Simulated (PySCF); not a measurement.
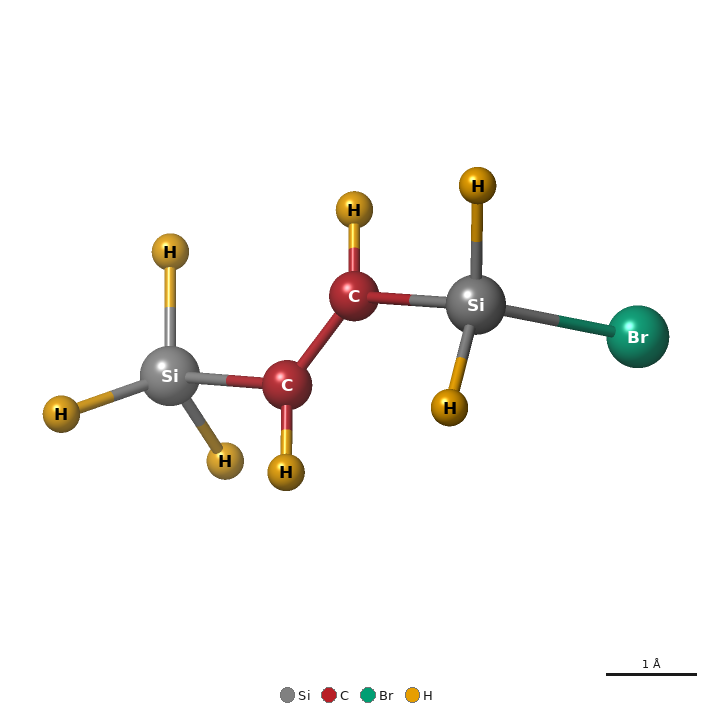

A ball-and-stick model of a molecule. Every bond is drawn as one stick, whatever its order.

The species has charge +1 and is a spin doublet. The geometry was computed by an optimisation with GFN2-xTB. No frequency run is at hand to confirm it as a minimum.

Count the atoms of each element.

C2H7BrSi2(+), 12 atoms: 2 carbon, 7 hydrogen, 1 bromine and 2 silicon.

Describe its rings.

It has no ring.

More results for the same structure follow; atom numbers are the same in all pictures, views and colours differ.

Symmetry

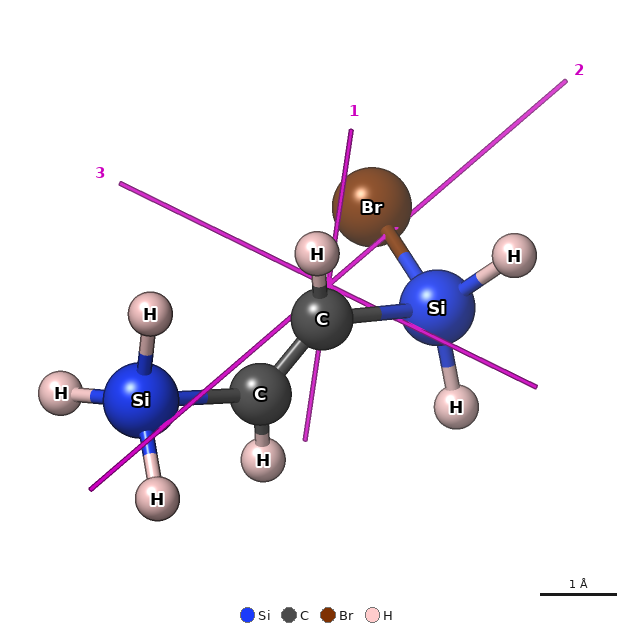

The three principal axes of inertia are drawn and numbered. Atoms fade into the background with distance from the viewer. No frequency run is at hand to confirm it as a minimum. Masses are those of the most abundant isotopes; constants are for the rigid equilibrium geometry.

Which line is the a axis (least moment of inertia), which b and which c?

a is line 2, b is line 3, c is line 1; the moments are 110, 822, 902 u Å².

Classify the rotor and give the rotational constants (MHz).

An asymmetric top (C1): A = 4575, B = 615, C = 561 MHz. Ray's parameter κ is −0.97, close to the prolate limit.

Spin distribution

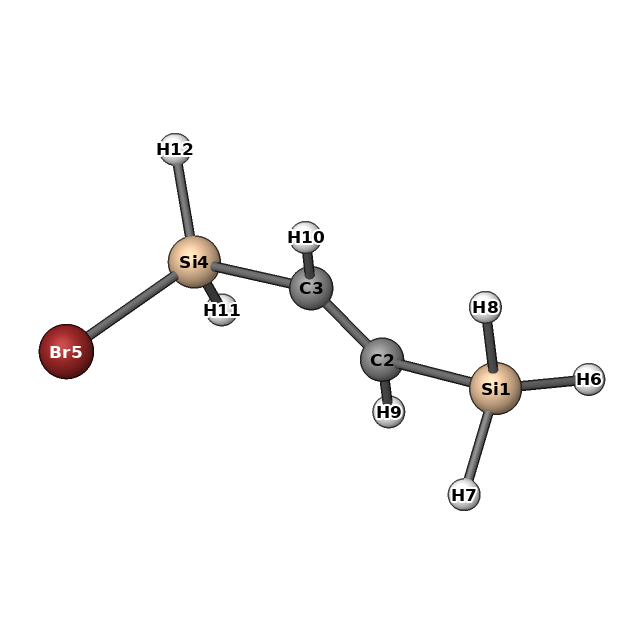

The questions are on Mulliken spin populations. No frequency run is at hand to confirm it as a minimum. Method: UKS B3LYP, def2-TZVP-core on Br, pcH-1 on C H Si, non-relativistic (PySCF 2.14.0).

List the Mulliken spin populations.

```csv
atom,value (e)
Si1,0.12
C2,0.20
C3,0.19
Si4,0.07
Br5,0.26
H6,0.01
H7,0.03
H8,0.00
H9,0.04
H10,0.04
H11,0.01
H12,0.03
```

Electronic properties

No frequency run is at hand to confirm it as a minimum. Level of theory: UKS B3LYP, def2-TZVP-core on Br, pcH-1 on C H Si, non-relativistic (PySCF 2.14.0).

Estimate the ⟨S²⟩ of the determinant.

0.754.

Give the isotropic g value at this level.

2.08572.

Quadrupole coupling

No frequency run is at hand to confirm it as a minimum. Electric field gradients from the ground-state density, UKS B3LYP, def2-TZVP-core on Br, pcH-1 on C H Si, non-relativistic (PySCF 2.14.0), non-relativistic apart from any core potentials.

Give the largest field-gradient component, the quadrupole coupling constant and the asymmetry for 79Br at Br5 (Q = 313 mb), 2H at H6 (Q = 2.86 mb), 2H at H7 (Q = 2.86 mb), 2H at H8 (Q = 2.86 mb), 2H at H9 (Q = 2.86 mb).

```
atom  V_zz (a.u.)  e²qQ/h (MHz)     η
 Br5       −4.026        −296.1  1.00
  H6        0.153         0.103  0.02
  H7        0.153         0.103  0.03
  H8        0.155         0.104  0.05
  H9        0.319         0.214  0.06
```

Mulliken values depend strongly on the basis set. The geometry is semi-empirical. Around Br, Si such bond lengths and angles can be off by a tenth of an ångström or more and by several degrees, and values that hang on the shape move with them.

The PySCF run behind this (12 atoms in its input) took 2.6 min on one thread (processor not recorded).
